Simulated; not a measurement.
# LiH3Rh2C3: what a guessed cell relaxes into, part 2 of 3

Where does this trial cell of LiH3Rh2C3 go when cell and atoms are let free?

DFT PBE, scalar-relativistic, plane waves, PAW.

### 3 Rough relaxation on the coarse mesh

Input file input.yaml:

```yaml
crystal:
  lattice:
    - [5.84659654, 0.0, 0.0]
    - [-2.92329827, 5.06330113, 0.0]
    - [0.0, 0.0, 3.56238557]
  atoms:
    - { symbol: Li, position: [0.0, 0.0, 0.5] }
    - { symbol: H, position: [0.56800002, 0.0, 0.5] }
    - { symbol: H, position: [0.43199998, 0.43199998, 0.5] }
    - { symbol: H, position: [0.0, 0.56800002, 0.5] }
    - { symbol: Rh, position: [0.33333333, 0.66666667, 0.0] }
    - { symbol: Rh, position: [0.66666667, 0.33333333, 0.0] }
    - { symbol: C, position: [0.242, 0.0, 0.0] }
    - { symbol: C, position: [0.758, 0.758, 0.0] }
    - { symbol: C, position: [0.0, 0.242, 0.0] }
basis:
  ecutwfc: 420
kpoints:
  mp_grid: { grid: [3, 3, 6] }
hamiltonian:
  xc: pbe
scf:
  occupations: { method: gaussian, width: 0.1 }
  lower_state_search: "off"
output:
  forces: true
  stress: true
  eigenvalues: true
relax:
  adjacent_minimum: "off"
  f_tol: 0.04
  max_steps: 70
  cell: { stress_tol: 0.4 }
```

Run with:

```console
$ dft run input.yaml --threads 1 --pin off --max-ram 2560MiB --backend cpu --events-out ev --progress --plain --runs-dir out
```

The program printed:

```text
Warning: RAYON_NUM_THREADS=1 ignored (pool sized by the plan → 1); use --threads N
Engine: dft, x86_64-unknown-linux-gnu
Pseudopotentials: kind: paw
Pseudopotential: Li, paw, valence charge 3, recommended cutoff 420 eV (normal), Li.paw
Pseudopotential: H, paw, valence charge 1, recommended cutoff 420 eV (normal), H.paw
Pseudopotential: Rh, paw, valence charge 17, recommended cutoff 420 eV (normal), Rh.paw
Pseudopotential: C, paw, valence charge 4, recommended cutoff 420 eV (normal), C.paw
Functional definition: PBE
  parameter kappa = 0.804
  parameter beta = 0.06672455060314922
  exchange = pbe_x(kappa = kappa, mu = beta*pi^2/3)
  correlation = pbe_c(beta = beta)
Crystal: 9 atoms, lattice volume = 105.458 Å³
Basis set: ecut = 420 eV, 2099 PW (Γ), exchange–correlation on 80×80×48 points (8 copies of the dense FFT grid, shifted against one another)
Bands: 35, of which v1, the nominal top of the filled ones, is band 26 counted from 1 (25 counted from 0)
Symmetry: 12 space group operations
Space group: P-62m (ITA 189), of the structure as read, at distance tolerance 4.7e-5 Å
k-points: 12 of 54 (time reversal used)
Non-local potential: Li, projectors of the file, l = 0: 3, l = 1: 2, l = 2: 1
Non-local potential: H, projectors of the file, l = 0: 2, l = 1: 1
Non-local potential: Rh, projectors of the file, l = 0: 3, l = 1: 2, l = 2: 2, l = 3: 1
Non-local potential: C, projectors of the file, l = 0: 2, l = 1: 2, l = 2: 1
PAW form: soft (Blöchl's): semilocal exchange-correlation on the pseudo side does not see the compensation charge
PAW one-centre angular grid: Li, 110 points (default); XC on 64 Gauss nodes
PAW one-centre angular grid: H, 110 points (default); XC on 64 Gauss nodes
PAW one-centre angular grid: Rh, 590 points (default); XC on 64 Gauss nodes
PAW one-centre angular grid: C, 110 points (default); XC on 64 Gauss nodes
Initial density: superposition of atomic densities (neutral atoms: chi_scale 0, normalization atom), corrected by the library's trained network
Initial wavefunctions: pseudopotential atomic-orbital guess
Functional: x = pbe(κ = 0.804, μ = 0.2195149727645171), c = pbe(β = 0.06672455060314922)
SCF iter   1: F=—  HF=-13795.274851 eV  |F-HF|=—  |Δ(HF+E_count)|=         —  Δρ=1.10e-2  dr2=8.79e-2  ethr=1.77e-3  ⟨swp⟩=5.7  Hψ=1460  notcnv=0
preconditioner: auto → Kerker (q_TF=auto, 2.425 Å⁻¹)  [metal: Δε(μ)=0.073 eV  Ē_g=5.830 eV  σ=0.100 eV  W_gap=0.39  n_scr=26 (ndim 8)  ℏωp=21.1 eV  f_vac=0.000  D(μ)=2.69/eV (n_scr^D=8)]
SCF iter   2: F=—  HF=-13795.263959 eV  |F-HF|=—  |Δ(HF+E_count)|=   1.09e-2  Δρ=5.51e-3  dr2=2.42e-2  ethr=1.69e-4  ⟨swp⟩=1.0  Hψ=516  notcnv=0
SCF iter   3: F=—  HF=-13795.259690 eV  |F-HF|=—  |Δ(HF+E_count)|=   4.27e-3  Δρ=8.49e-4  dr2=1.26e-3  ethr=4.65e-5  ⟨swp⟩=2.1  Hψ=615  notcnv=0
SCF iter   4: F=—  HF=-13795.259446 eV  |F-HF|=—  |Δ(HF+E_count)|=   2.44e-4  Δρ=3.04e-4  dr2=1.81e-4  ethr=2.43e-6  ⟨swp⟩=1.7  Hψ=450  notcnv=0
SCF iter   5: F=—  HF=-13795.259408 eV  |F-HF|=—  |Δ(HF+E_count)|=   3.76e-5  Δρ=9.17e-5  dr2=1.83e-5  ethr=3.49e-7  ⟨swp⟩=2.2  Hψ=526  notcnv=0
SCF iter   6: F=—  HF=-13795.259427 eV  |F-HF|=—  |Δ(HF+E_count)|=   1.86e-5  Δρ=2.41e-5  dr2=8.65e-7  ethr=3.51e-8  ⟨swp⟩=2.2  Hψ=590  notcnv=0
SCF iter   7: F=-13795.259427 eV  HF=-13795.259427 eV  |F-HF|=1.73e-8  |Δ(HF+E_count)|=   4.15e-7  Δρ=6.13e-6  dr2=4.40e-8  ethr=1.92e-10  ⟨swp⟩=8.0  Hψ=1616  notcnv=0
SCF 1 converged in 7 iterations: F = -13795.259427 eV  dr2 = 4.40e-8
relax step   1: F+E_penalty+E_count = -13795.25942742 eV  Δ(F+E_penalty+E_count) = +0.000e0 eV  max|allowed force component| = 1.789e0 eV/Å  Δτ_max = 0.0000 Å  P = -26.441 GPa  Ω = 105.458 Å³  (7 SCF iters, dr2 threshold 1.00e-7 eV, accepted)
Crystal: 9 atoms, lattice volume = 92.867 Å³
Basis set: ecut = 420 eV, 1775 PW (Γ), exchange–correlation on 80×80×48 points (8 copies of the dense FFT grid, shifted against one another)
Initial density: handed on by an earlier stage of this run
Initial wavefunctions: those handed on with the density
SCF iter   1: F=—  HF=-13798.021973 eV  |F-HF|=—  |Δ(HF+E_count)|=         —  Δρ=4.90e-2  dr2=4.30e0  ethr=3.10e-3  ⟨swp⟩=4.8  Hψ=1439  notcnv=0
preconditioner: auto → Kerker (q_TF=auto, 2.477 Å⁻¹)  [metal: Δε(μ)=0.070 eV  Ē_g=6.579 eV  σ=0.100 eV  W_gap=0.35  n_scr=26 (ndim 8)  ℏωp=22.5 eV  f_vac=0.000  D(μ)=2.39/eV (n_scr^D=8)]
SCF iter   2: F=—  HF=-13797.749932 eV  |F-HF|=—  |Δ(HF+E_count)|=   2.72e-1  Δρ=2.44e-2  dr2=1.16e0  ethr=3.10e-3  ⟨swp⟩=1.8  Hψ=536  notcnv=0  defer=4
preconditioner: auto → Resta (q_TF=auto, 2.477 Å⁻¹)  ε∞=12.6  [insulator: Δε(μ)=0.111 eV  Ē_g=6.598 eV  σ=0.100 eV  W_gap=0.52  n_scr=26 (ndim 8)  ℏωp=22.5 eV  f_vac=0.000  D(μ)=1.71/eV (n_scr^D=8)  ε∞_Penn≈12.6]
SCF iter   3: F=—  HF=-13797.642847 eV  |F-HF|=—  |Δ(HF+E_count)|=   1.07e-1  Δρ=2.58e-3  dr2=1.28e-2  ethr=2.23e-3  ⟨swp⟩=2.0  Hψ=482  notcnv=0  defer=5
SCF iter   4: F=—  HF=-13797.641929 eV  |F-HF|=—  |Δ(HF+E_count)|=   9.18e-4  Δρ=4.86e-4  dr2=2.21e-4  ethr=2.46e-5  ⟨swp⟩=1.4  Hψ=483  notcnv=0  defer=13
SCF iter   5: F=—  HF=-13797.641968 eV  |F-HF|=—  |Δ(HF+E_count)|=   3.95e-5  Δρ=9.69e-5  dr2=1.52e-5  ethr=4.26e-7  ⟨swp⟩=2.2  Hψ=578  notcnv=0  defer=13
SCF iter   6: F=—  HF=-13797.641967 eV  |F-HF|=—  |Δ(HF+E_count)|=   1.21e-6  Δρ=3.25e-5  dr2=1.20e-6  ethr=2.93e-8  ⟨swp⟩=2.2  Hψ=596  notcnv=0  defer=14
SCF iter   7: F=-13797.641967 eV  HF=-13797.641967 eV  |F-HF|=4.23e-9  |Δ(HF+E_count)|=   6.15e-8  Δρ=9.89e-6  dr2=5.68e-8  ethr=1.73e-9  ⟨swp⟩=8.8  Hψ=1536  notcnv=0
SCF 2 converged in 7 iterations: F = -13797.641967 eV  dr2 = 5.68e-8
relax step   2: F+E_penalty+E_count = -13797.64196713 eV  Δ(F+E_penalty+E_count) = -2.383e0 eV  max|allowed force component| = 1.601e0 eV/Å  Δτ_max = 0.0519 Å  P = -20.466 GPa  Ω = 92.867 Å³  energy of the carried Pulay correction = +1.528e-2 eV  (7 SCF iters, dr2 threshold 9.00e-7 eV, accepted)
Crystal: 9 atoms, lattice volume = 81.265 Å³
Basis set: ecut = 420 eV, 1589 PW (Γ), exchange–correlation on 80×80×48 points (8 copies of the dense FFT grid, shifted against one another)
SCF iter   1: F=—  HF=-13799.479282 eV  |F-HF|=—  |Δ(HF+E_count)|=         —  Δρ=5.93e-2  dr2=4.84e0  ethr=3.10e-3  ⟨swp⟩=4.9  Hψ=1486  notcnv=0
preconditioner: auto → Resta (q_TF=auto, 2.533 Å⁻¹)  ε∞=10.8  [insulator: Δε(μ)=0.124 eV  Ē_g=7.655 eV  σ=0.100 eV  W_gap=0.59  n_scr=26 (ndim 8)  ℏωp=24.0 eV  f_vac=0.000  D(μ)=2.35/eV (n_scr^D=8)  ε∞_Penn≈10.8]
SCF iter   2: F=—  HF=-13799.080786 eV  |F-HF|=—  |Δ(HF+E_count)|=   3.98e-1  Δρ=2.91e-2  dr2=1.23e0  ethr=3.10e-3  ⟨swp⟩=2.0  Hψ=599  notcnv=0  defer=6
SCF iter   3: F=—  HF=-13798.933787 eV  |F-HF|=—  |Δ(HF+E_count)|=   1.47e-1  Δρ=3.09e-3  dr2=1.32e-2  ethr=2.37e-3  ⟨swp⟩=2.0  Hψ=511  notcnv=0  defer=7
SCF iter   4: F=—  HF=-13798.932834 eV  |F-HF|=—  |Δ(HF+E_count)|=   9.53e-4  Δρ=5.79e-4  dr2=2.01e-4  ethr=2.53e-5  ⟨swp⟩=1.8  Hψ=524  notcnv=0  defer=16
SCF iter   5: F=—  HF=-13798.932877 eV  |F-HF|=—  |Δ(HF+E_count)|=   4.35e-5  Δρ=8.59e-5  dr2=1.08e-5  ethr=3.87e-7  ⟨swp⟩=2.2  Hψ=592  notcnv=0  defer=16
SCF iter   6: F=-13798.932877 eV  HF=-13798.932877 eV  |F-HF|=9.46e-8  |Δ(HF+E_count)|=   4.52e-7  Δρ=2.53e-5  dr2=6.65e-7  ethr=1.73e-9  ⟨swp⟩=9.3  Hψ=1883  notcnv=0
SCF 3 converged in 6 iterations: F = -13798.932877 eV  dr2 = 6.65e-7
relax step   3: F+E_penalty+E_count = -13798.93287685 eV  Δ(F+E_penalty+E_count) = -1.291e0 eV  max|allowed force component| = 2.882e-1 eV/Å  Δτ_max = 0.0963 Å  P = -2.083 GPa  Ω = 81.265 Å³  energy of the carried Pulay correction = +3.120e-2 eV  (6 SCF iters, dr2 threshold 9.00e-7 eV, accepted)
[... from here on, the SCF cycles and remarks between the steps are left out ...]
relax step   4: F+E_penalty+E_count = -13799.21876632 eV  Δ(F+E_penalty+E_count) = -2.859e-1 eV  max|allowed force component| = 5.154e-1 eV/Å  Δτ_max = 0.0943 Å  P = +2.219 GPa  Ω = 78.384 Å³  energy of the carried Pulay correction = +3.547e-2 eV  (6 SCF iters, dr2 threshold 9.00e-7 eV, accepted)
relax step   5: F+E_penalty+E_count = -13799.69953731 eV  Δ(F+E_penalty+E_count) = -4.808e-1 eV  max|allowed force component| = 7.047e-1 eV/Å  Δτ_max = 0.0745 Å  P = +3.330 GPa  Ω = 77.313 Å³  energy of the carried Pulay correction = +3.708e-2 eV  (6 SCF iters, dr2 threshold 9.00e-7 eV, accepted)
relax step   6: F+E_penalty+E_count = -13800.34394527 eV  Δ(F+E_penalty+E_count) = -6.444e-1 eV  max|allowed force component| = 4.641e-1 eV/Å  Δτ_max = 0.0925 Å  P = +6.305 GPa  Ω = 76.354 Å³  energy of the carried Pulay correction = +3.855e-2 eV  (6 SCF iters, dr2 threshold 9.00e-7 eV, accepted)
relax step   7: F+E_penalty+E_count = -13801.08749882 eV  Δ(F+E_penalty+E_count) = -7.436e-1 eV  max|allowed force component| = 6.908e-1 eV/Å  Δτ_max = 0.1957 Å  P = +8.253 GPa  Ω = 76.439 Å³  energy of the carried Pulay correction = +3.842e-2 eV  (7 SCF iters, dr2 threshold 9.00e-7 eV, accepted)
relax step   8: F+E_penalty+E_count = -13801.83253900 eV  Δ(F+E_penalty+E_count) = -7.450e-1 eV  max|allowed force component| = 7.834e-1 eV/Å  Δτ_max = 0.1953 Å  P = +4.735 GPa  Ω = 79.905 Å³  energy of the carried Pulay correction = +3.320e-2 eV  (7 SCF iters, dr2 threshold 9.00e-7 eV, accepted)
relax step   9: F+E_penalty+E_count = -13802.45356609 eV  Δ(F+E_penalty+E_count) = -6.210e-1 eV  max|allowed force component| = 5.803e-1 eV/Å  Δτ_max = 0.1955 Å  P = +3.469 GPa  Ω = 83.915 Å³  energy of the carried Pulay correction = +2.739e-2 eV  (7 SCF iters, dr2 threshold 9.00e-7 eV, accepted)
relax step  10: F+E_penalty+E_count = -13802.95607585 eV  Δ(F+E_penalty+E_count) = -5.025e-1 eV  max|allowed force component| = 6.990e-1 eV/Å  Δτ_max = 0.1952 Å  P = -2.652 GPa  Ω = 89.389 Å³  energy of the carried Pulay correction = +1.986e-2 eV  (8 SCF iters, dr2 threshold 9.00e-7 eV, accepted)
relax step  11: F+E_penalty+E_count = -13803.43644162 eV  Δ(F+E_penalty+E_count) = -4.804e-1 eV  max|allowed force component| = 6.445e-1 eV/Å  Δτ_max = 0.1966 Å  P = -0.642 GPa  Ω = 89.789 Å³  energy of the carried Pulay correction = +1.932e-2 eV  (7 SCF iters, dr2 threshold 9.00e-7 eV, accepted)
relax step  12: F+E_penalty+E_count = -13803.73112346 eV  Δ(F+E_penalty+E_count) = -2.947e-1 eV  max|allowed force component| = 4.798e-1 eV/Å  Δτ_max = 0.1948 Å  P = -0.851 GPa  Ω = 88.621 Å³  energy of the carried Pulay correction = +2.089e-2 eV  (7 SCF iters, dr2 threshold 9.00e-7 eV, accepted)
relax step  13: F+E_penalty+E_count = -13803.70396227 eV  Δ(F+E_penalty+E_count) = +2.716e-2 eV  max|allowed force component| = 6.430e-1 eV/Å  Δτ_max = 0.1915 Å  P = +9.636 GPa  Ω = 79.641 Å³  energy of the carried Pulay correction = +3.359e-2 eV  (7 SCF iters, dr2 threshold 9.00e-7 eV, rejected (line search))
relax step  14: F+E_penalty+E_count = -13803.87554282 eV  Δ(F+E_penalty+E_count) = -1.444e-1 eV  max|allowed force component| = 9.163e-2 eV/Å  Δτ_max = 0.0947 Å  P = -1.342 GPa  Ω = 85.804 Å³  energy of the carried Pulay correction = +2.474e-2 eV  (9 SCF iters, accepted)
relax step  15: F+E_penalty+E_count = -13803.89391320 eV  Δ(F+E_penalty+E_count) = -1.837e-2 eV  max|allowed force component| = 4.880e-2 eV/Å  Δτ_max = 0.0485 Å  P = +0.517 GPa  Ω = 83.267 Å³  energy of the carried Pulay correction = +2.831e-2 eV  (7 SCF iters, dr2 threshold 9.00e-7 eV, accepted)
relax step  16: F+E_penalty+E_count = -13803.89491717 eV  Δ(F+E_penalty+E_count) = -1.004e-3 eV  max|allowed force component| = 5.095e-3 eV/Å  Δτ_max = 0.0092 Å  P = +0.043 GPa  Ω = 83.792 Å³  energy of the carried Pulay correction = +2.757e-2 eV  (6 SCF iters, dr2 threshold 9.00e-7 eV, accepted)
Basis set: ecut = 420 eV, 1617 PW (Γ), exchange–correlation on 80×80×40 points (8 copies of the dense FFT grid, shifted against one another)
Initial wavefunctions: pseudopotential atomic-orbital guess (no wavefunctions were taken with the density)
iter 1 solved again at ethr=4.08e-7 eV; its pass at ethr=3.10e-3 eV (dr2=2.12e-4 eV) is discarded
SCF iter   1: F=—  HF=-13803.886560 eV  |F-HF|=—  |Δ(HF+E_count)|=         —  Δρ=5.86e-4  dr2=2.62e-5  ethr=4.08e-7  ⟨swp⟩=3.3  Hψ=2621  notcnv=0
preconditioner: auto → LDOS  [metal: Δε(μ)=0.130 eV  Ē_g=9.151 eV  σ=0.100 eV  W_gap=0.49  n_scr=20 (ndim 8)  ℏωp=23.7 eV  f_vac=0.011  D(μ)=5.63/eV (n_scr^D=68)  β→1.0]
SCF iter   2: F=—  HF=-13803.887052 eV  |F-HF|=—  |Δ(HF+E_count)|=   4.93e-4  Δρ=7.46e-5  dr2=3.10e-6  ethr=5.04e-8  ⟨swp⟩=2.0  Hψ=624  notcnv=0
SCF iter   3: F=—  HF=-13803.887047 eV  |F-HF|=—  |Δ(HF+E_count)|=   5.42e-6  Δρ=3.55e-5  dr2=7.58e-7  ethr=5.96e-9  ⟨swp⟩=2.2  Hψ=688  notcnv=0
SCF iter   4: F=—  HF=-13803.887047 eV  |F-HF|=—  |Δ(HF+E_count)|=   3.95e-8  Δρ=6.91e-6  dr2=1.31e-8  ethr=1.46e-9  ⟨swp⟩=2.5  Hψ=637  notcnv=0
SCF iter   5: F=-13803.887047 eV  HF=-13803.887047 eV  |F-HF|=1.17e-9  |Δ(HF+E_count)|=   7.07e-9  Δρ=2.46e-6  dr2=2.29e-9  ethr=1.11e-11  ⟨swp⟩=4.7  Hψ=1377  notcnv=0
SCF 17 converged in 5 iterations: F = -13803.887047 eV  dr2 = 2.29e-9
relax step  17: F+E_penalty+E_count = -13803.88704664 eV  Δ(F+E_penalty+E_count) = +7.871e-3 eV  max|allowed force component| = 6.063e-3 eV/Å  Δτ_max = 0.0000 Å  P = +0.022 GPa  Ω = 83.792 Å³  stress off target by 3.17e-1 GPa  SCF on the basis re-selected at this cell (its energy is not comparable with the rows above)  (5 SCF iters)
basis re-selected at this cell: Δ(F+E_penalty+E_count) = +7.871e-3 eV, ΔP = -0.021 GPa vs the last step (what re-selecting the basis moved, of the pressure what is left beyond the Pulay correction that the steps carried, after the strain that the cell walked since its last selection, with what the two solves' SCF thresholds leave and, on support functions, any second-order correction that the steps lacked; it is no measure of the basis error at this ecutwfc). The dense FFT grid was sized anew with the basis: this SCF ran on 40×40×20 points, the steps before it on 40×40×24, so part of this shift can come from that change (see relax.cell in the input reference). This SCF's stress stands 3.17e-1 GPa from its target on what of the cell is left free (relax.cell.stress_tol is 4.00e-1 GPa) and its largest allowed force component is 6.06e-3 eV/Å (relax.f_tol is 4.00e-2 eV/Å): within both
SCF converged after 5 iterations
Free energy (F): -13803.887047 eV
Harris-Foulkes:  -13803.887047 eV  (|F-HF|=1.17e-9)
Internal energy: -13803.858893 eV  (E = F + TS)
E sigma→0 (E₀):  -13803.872970 eV
Entropy (-TS):   -0.028154 eV (-3.128 meV/atom)
Fermi energy:    9.823946 eV
--- Per-component energies (eV) ---
  E_band       = -628.130756
  E_kinetic    = 1463.775542
  E_local      = -5930.555739  (includes V_loc(G=0)·N_el)
  E_nonlocal   = 762.219670
  E_hartree    = 2214.993726
  E_xc         = -622.129954
  E_vxc        = -779.772390  (∫ρ·V_xc dr)
  E_paw        = -7491.568522  (= ΣΔE_a)
  E_vpaw       = -573.782556  (= ΣTr[D̂ρ^β])
  E_aug_tail   = -0.001323  (compensation charges beyond the density's cutoff)
  E_ewald      = -4200.592292
  E_smearing   = -0.028154  (= −TS)
  E_closure    = -0.000000  (closes the sum)
  Σ components = -13803.887047   (vs F -13803.887047, Δ=0.00e0)
--- Forces (eV/Å), atoms counted from 1 ---
  atom   1  Li     0.00000000    -0.00000000     0.00000000
  atom   2  H      0.00606254     0.00000000     0.00000000
  atom   3  H     -0.00303127    -0.00525031     0.00000000
  atom   4  H     -0.00303127     0.00525031     0.00000000
  atom   5  Rh    -0.00000000     0.00000000     0.00000000
  atom   6  Rh     0.00000000    -0.00000000     0.00000000
  atom   7  C     -0.00212016     0.00000000     0.00000000
  atom   8  C      0.00106008     0.00183611     0.00000000
  atom   9  C      0.00106008    -0.00183611     0.00000000
  max |Σ_I F_I| component: 7.95e-16 eV/Å
--- Stress (GPa, compression-positive) ---
        0.192075       0.000000       0.000000
        0.000000       0.192075       0.000000
        0.000000       0.000000      -0.317118
  P = ⅓ Tr σ = 0.0223 GPa (0.223 kbar)
--- Band table (eV; the first three rows and the last of 12) ---
  k-point 0: bands = ["-69.1113", "-69.1094", "-37.2492", "-37.2492", "-37.2249", "-37.2249", "-36.4458", "-36.4252", "-36.4223", "-3.8673", "-2.8935", "-2.8935", "4.1963", "4.1963", "5.1808", "5.2786", "5.9337", "6.2697", "6.2697", "6.3250", "7.4711", "7.4711", "7.6818", "7.6818", "8.7530", "8.7530", "10.7642", "12.6639", "12.6639", "13.7036", "13.7036", "13.7341", "16.8302", "16.8302", "16.9517"]
  k-point 1: bands = ["-69.1031", "-69.1011", "-37.2403", "-37.2403", "-37.2164", "-37.2164", "-36.5146", "-36.5112", "-36.4402", "-3.4144", "-2.4828", "-2.4828", "4.3010", "4.3010", "5.1951", "5.3521", "6.0668", "6.0668", "6.4286", "6.4286", "6.9351", "6.9520", "8.0260", "8.0260", "8.4510", "8.4510", "8.8200", "10.8001", "10.8001", "13.9984", "13.9984", "14.3223", "18.2672", "18.2672", "18.7682"]
  k-point 2: bands = ["-69.0866", "-69.0847", "-37.2226", "-37.2226", "-37.1995", "-37.1995", "-36.6906", "-36.6862", "-36.4288", "-2.1097", "-1.2705", "-1.2705", "3.2291", "3.2393", "3.2393", "4.8920", "4.8920", "5.7124", "6.4812", "6.4812", "7.3875", "7.8724", "7.8724", "8.6223", "8.6223", "9.0756", "9.0756", "9.6865", "9.7737", "14.5137", "14.5137", "15.0977", "17.4222", "17.4222", "17.5998"]
  k-point 11: bands = ["-69.0774", "-69.0774", "-37.2146", "-37.2023", "-37.2023", "-37.1901", "-36.7749", "-36.7749", "-36.4232", "-0.0245", "-0.0245", "0.1792", "0.9219", "1.1453", "1.1453", "5.1432", "5.1432", "5.5622", "5.7858", "6.7389", "7.2134", "7.2134", "7.6711", "8.2622", "8.2622", "11.3534", "11.5805", "11.5805", "13.0097", "13.2366", "13.2366", "13.7174", "13.7174", "16.4075", "17.8621"]
--- Relaxed structure (16 steps of the walk, 15 accepted, 1 SCFs on fresh bases) ---
  F+E_penalty+E_count = -13803.88704664 eV   max|allowed force component| = 6.063e-3 eV/Å   (the final SCF, on the basis selected at the relaxed cell)
  cell:  # Å, volume = 83.7923 Å³
    - [5.978939822185412, -9.93054538984617e-34, 0.0]
    - [-2.989469911092706, 5.177913773710982, 0.0]
    - [0.0, 0.0, 2.7066062318278115]
  atoms:
    - { symbol: Li, position: [-1.3214288892959389e-18, -5.329445496736741e-19, 0.49999999999999994] }
    - { symbol: H, position: [0.29579291817211945, -5.329445496736725e-19, 0.49999999999999994] }
    - { symbol: H, position: [0.7042070818278805, 0.7042070818278805, 0.49999999999999994] }
    - { symbol: H, position: [5.551115123125783e-17, 0.29579291817211956, 0.49999999999999994] }
    - { symbol: Rh, position: [0.33333333333333326, 0.6666666666666665, 0.0] }
    - { symbol: Rh, position: [0.6666666666666665, 0.33333333333333326, 0.0] }
    - { symbol: C, position: [0.3449907285554166, -5.329445496736725e-19, 0.0] }
    - { symbol: C, position: [0.6550092714445832, 0.6550092714445832, 0.0] }
    - { symbol: C, position: [0.0, 0.3449907285554166, 0.0] }
```

Wall time 23 s (1 thread of AMD EPYC 9R45 (Zen 5), shared host); peak memory 0.4 GiB.

The steps of the relaxation:

| step | energy from step 1 (eV/cell) | largest force component (eV/Å) | pressure (GPa) | volume (Å³) |
| --- | --- | --- | --- | --- |
| 1 | 0.0000 | 1.7888 | -26.44 | 105.46 |
| 2 | -2.3825 | 1.6009 | -20.47 | 92.87 |
| 3 | -3.6734 | 0.2882 | -2.08 | 81.27 |
| 4 | -3.9593 | 0.5154 | 2.22 | 78.38 |
| 5 | -4.4401 | 0.7047 | 3.33 | 77.31 |
| 6 | -5.0845 | 0.4641 | 6.30 | 76.35 |
| 7 | -5.8281 | 0.6908 | 8.25 | 76.44 |
| 8 | -6.5731 | 0.7834 | 4.73 | 79.91 |
| 9 | -7.1941 | 0.5803 | 3.47 | 83.91 |
| 10 | -7.6966 | 0.6990 | -2.65 | 89.39 |
| 11 | -8.1770 | 0.6445 | -0.64 | 89.79 |
| 12 | -8.4717 | 0.4798 | -0.85 | 88.62 |
| 13 | -8.4445 | 0.6430 | 9.64 | 79.64 |
| 14 | -8.6161 | 0.0916 | -1.34 | 85.80 |
| 15 | -8.6345 | 0.0488 | 0.52 | 83.27 |
| 16 | -8.6355 | 0.0051 | 0.04 | 83.79 |
| 17 | -8.6276 | 0.0061 | 0.02 | 83.79 |

Step 1 is the start. Step 17 repeats the geometry before it on a plane-wave basis chosen anew for that cell, so its energy need not be comparable with the rows above. Step 13 was tried and not accepted.

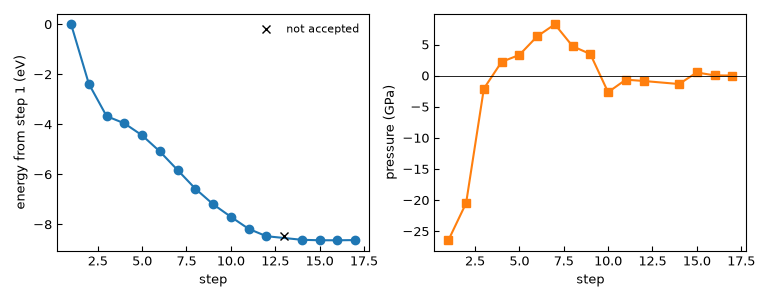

Energy and pressure along the relaxation.

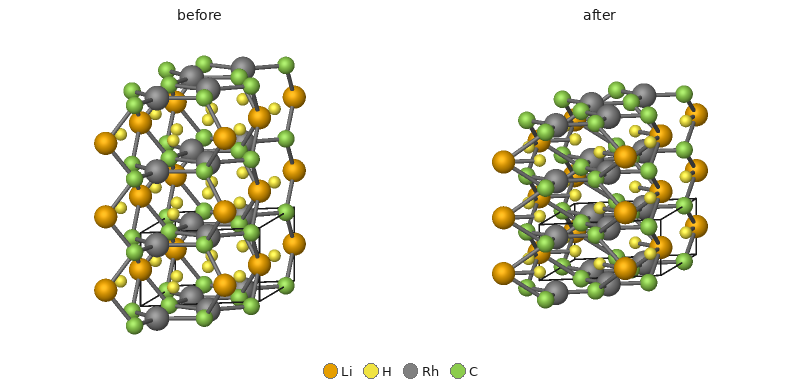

The structure before (left) and after (right) the relaxation, drawn at the same scale.

|  | before | after | change |
| --- | --- | --- | --- |
| a (Å) | 5.847 | 5.979 | +2.3 % |
| b (Å) | 5.847 | 5.979 | +2.3 % |
| c (Å) | 3.562 | 2.707 | -24.0 % |
| volume (Å³/atom) | 11.72 | 9.31 | -20.5 % |
| shortest distance (Å) | 2.264 | 1.385 | -38.8 % |
| space group (0.01 Å) | P-62m | P-62m | same |

Forces and stress were held to the start's 12 operations: a distortion of lower symmetry was not tested.

[end of part 2 of 3]
